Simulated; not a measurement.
```cif
data_structure
_symmetry_space_group_name_H-M 'P 1'
_symmetry_Int_Tables_number 1
_cell_length_a 4.3350
_cell_length_b 4.3350
_cell_length_c 17.9697
_cell_angle_alpha 90.000
_cell_angle_beta 90.000
_cell_angle_gamma 120.000
_cell_volume 292.44
loop_
_atom_site_label
_atom_site_type_symbol
_atom_site_fract_x
_atom_site_fract_y
_atom_site_fract_z
_atom_site_occupancy
In1 In 0.33333 0.66667 0.25987 1
As1 As 0.66667 0.33333 0.22260 1
Ag1 Ag 0.33333 0.88889 0.39899 1
```

Spin-polarised.

The calculation used an electronic-structure code, DFT PBE+D3(BJ), scalar-relativistic, plane waves, PAW.

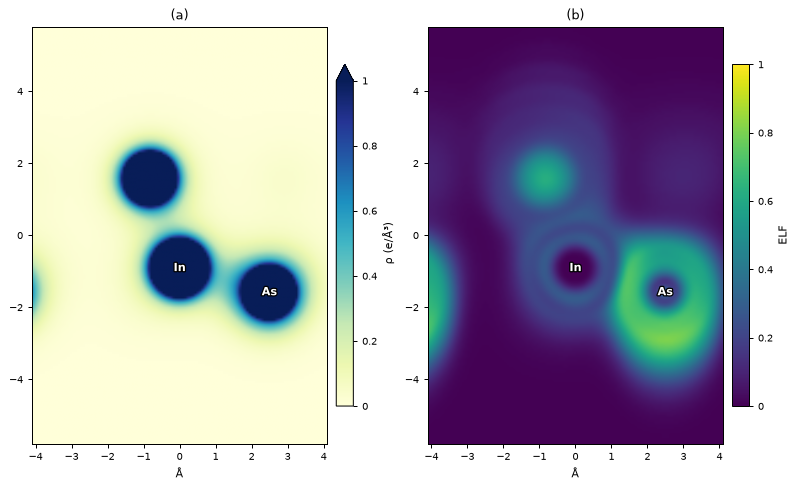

InAgAs (slab). (a) valence charge density (pseudo); (b) electron localisation function on the (110) plane of the calculation cell, a cut from vacuum to vacuum.

The density is the valence pseudo-density of a PAW calculation; it isn't the true density close to the nuclei.

> What do the fields say about this system?

Atoms in the plane: In and As.
Atoms just off the plane (Ag, 0.5 Å away) can leave unmarked features too.
In–As (2.59 Å): ρ is about 0.43 e/Å³ halfway; the ELF is about 0.55 at the midpoint.
The density dies away to nearly zero in the vacuum.
The ELF also peaks beside As, away from the bonds: lone-pair regions.

Timing: the PBE+D3(BJ) single point behind this (3 atoms in its input) took 31 s (wall time) on one thread of Intel Xeon 6975P-C (Granite Rapids), with a peak memory of 0.66 GiB. Command: `dft run input.yaml --threads 1 --pin off --max-ram 3072MiB --backend cpu --events-out ev --progress --plain --runs-dir out`. The host was shared, so the time is rough. The program was a development build.
